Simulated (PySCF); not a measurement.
Run report: C₅H₂F₃NS, NMR shielding calculation

The run: NMR shielding calculation of C₅H₂F₃NS. Method and program: GIAO PBE0/6-31++G** NMR shielding, non-relativistic, gas phase (PySCF 2.14.0).

The geometry comes from this level: GFN2-xTB. Figures and captions count atoms from 1; the log counts them from 0 in places.

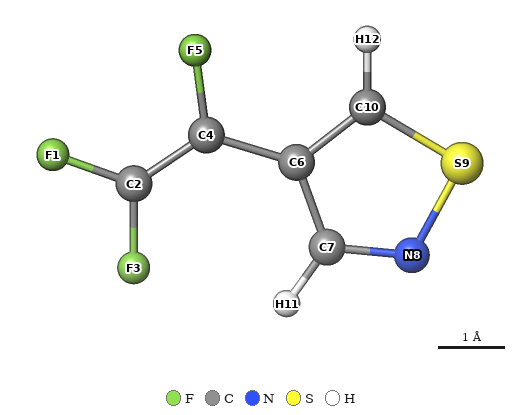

*The input geometry (ball-and-stick view, seen at a tilt; atoms are numbered from 1 in the order of the input).*

**Results in brief**

```json
{"quantity": "outcome", "value": "converged"}
{"quantity": "total energy", "value": "−943.445872 hartree"}
{"quantity": "HOMO", "value": "−7.07 eV"}
{"quantity": "LUMO", "value": "−1.52 eV"}
{"quantity": "dipole moment", "value": "1.11 D"}
{"quantity": "isotropic shielding, F", "value": "286.7 to 370.8 ppm"}
{"quantity": "isotropic shielding, C", "value": "40.5 to 74.1 ppm"}
{"quantity": "isotropic shielding, N", "value": "−45.2 ppm"}
{"quantity": "isotropic shielding, S", "value": "174.6 ppm"}
{"quantity": "isotropic shielding, H", "value": "23.0 to 23.2 ppm"}
{"quantity": "hardware", "value": "1 CPU thread, shared host"}
{"quantity": "wall time", "value": "29 s"}
{"quantity": "peak memory", "value": "0.82 GiB"}
```

**Remarks**

Settings chosen away from the usual ones: PBE0/6-31++G**.

**The input**
```
{"job": {"kind": "nmr", "xc": "PBE0", "basis": "6-31++G**", "pop": true}, "charge": 0, "multiplicity": 1}
F      3.302767    -0.148596     0.496502
C      2.034541    -0.421829     0.234396
F      1.904854    -1.661286    -0.219931
C      1.020117     0.430754     0.402888
F      1.326320     1.658287     0.874593
C     -0.382751     0.198580     0.138605
C     -0.978595    -0.992362    -0.359651
N     -2.269187    -0.950886    -0.513473
S     -2.880456     0.496989    -0.081887
C     -1.365030     1.143971     0.344244
H     -0.458073    -1.898014    -0.612016
H     -1.253309     2.143704     0.710997
```

The first line tells a small driver script what to run in PySCF; the rest is the geometry in Å.

Launched with:
```bash
OMP_NUM_THREADS=1 python <driver script> task.json out
```

**The program's output**
```
coarse grid: 12616 points
cycle   1  E = -943.4029484303  dE =  2.103e+00  |g| = 6.915e-01  |ddm| = 8.401e+00
cycle   2  E = -943.2779919343  dE =  1.250e-01  |g| = 1.087e+00  |ddm| = 2.880e+00
cycle   3  E = -943.4958480658  dE = -2.179e-01  |g| = 8.310e-02  |ddm| = 1.606e+00
cycle   4  E = -943.4965271442  dE = -6.791e-04  |g| = 6.084e-02  |ddm| = 3.682e-01
cycle   5  E = -943.4973685153  dE = -8.414e-04  |g| = 1.154e-02  |ddm| = 1.629e-01
cycle   6  E = -943.4973930880  dE = -2.457e-05  |g| = 6.081e-03  |ddm| = 6.239e-02
cycle   7  E = -943.4974012365  dE = -8.149e-06  |g| = 1.507e-03  |ddm| = 1.522e-02
final grid: 124336 points
cycle   8  E = -943.4458410787  dE = -2.363e-05  |g| = 1.151e-02  |ddm| = 2.794e-01
cycle   9  E = -943.4457876422  dE =  5.344e-05  |g| = 1.911e-02  |ddm| = 6.824e-02
cycle  10  E = -943.4458708027  dE = -8.316e-05  |g| = 1.889e-03  |ddm| = 4.425e-02
cycle  11  E = -943.4458717118  dE = -9.091e-07  |g| = 4.584e-04  |ddm| = 5.016e-03
cycle  12  E = -943.4458717580  dE = -4.612e-08  |g| = 1.924e-04  |ddm| = 1.806e-03
cycle  13  E = -943.4458717658  dE = -7.823e-09  |g| = 6.709e-05  |ddm| = 5.454e-04
cycle  14  E = -943.4458717668  dE = -1.027e-09  |g| = 1.190e-05  |ddm| = 1.633e-04
cycle  15  E = -943.4458717668  dE = -3.593e-11  |g| = 4.560e-06  |ddm| = 5.413e-05
```

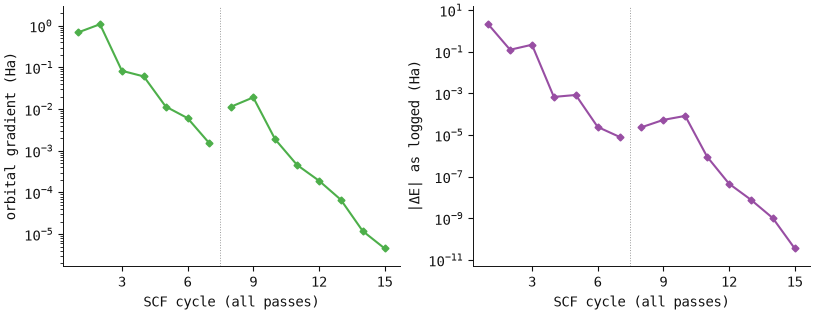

*Convergence of the self-consistent field: orbital gradient and size of the energy change against the SCF cycle. The dotted line marks the change from a coarse to the final integration grid.*

The first 7 cycles use a coarse grid, the final grid takes over at cycle 8, and the field converges after 15 cycles in all.

```
converged SCF energy = -943.4458717668

GIAO shielding tensors (ppm)
atom      isotropic    diamagn.    paramagn.     s11        s22        s33       span
  0 F      286.686     464.433    -177.747    278.658    284.178    297.222     18.564
  1 C       40.472     245.004    -204.532     -1.394     49.688     73.123     74.517
  2 F      298.091     480.348    -182.257    277.865    298.529    317.877     40.011
  3 C       69.478     243.693    -174.215     37.603     69.048    101.782     64.179
  4 F      370.756     475.434    -104.678    330.397    385.645    396.224     65.827
  5 C       74.102     259.605    -185.503     12.789     63.286    146.231    133.443
  6 C       53.516     260.958    -207.441    -16.704     41.794    135.459    152.163
  7 N      -45.231     318.533    -363.765   -279.293    -93.453    237.053    516.346
  8 S      174.608    1047.873    -873.265      8.621    254.880    260.321    251.700
  9 C       55.401     271.323    -215.922    -40.962     47.759    159.406    200.368
 10 H       23.011      33.128     -10.117     17.791     23.196     28.045     10.253
 11 H       23.157      29.304      -6.147     20.901     21.064     27.506      6.605
```

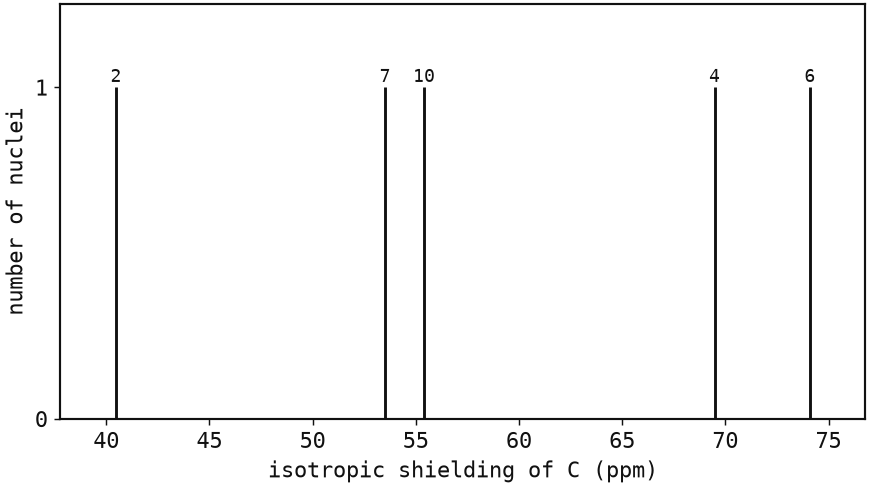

*Isotropic shieldings of the carbon nuclei in this fixed geometry, labelled by atom number; shielding grows to the right, so chemical shift grows to the left.*

The least shielded is C2 (40.5 ppm), the most shielded C6 (74.1 ppm).

Hardware: one thread of Arm Neoverse V1. The machine was shared with other jobs.
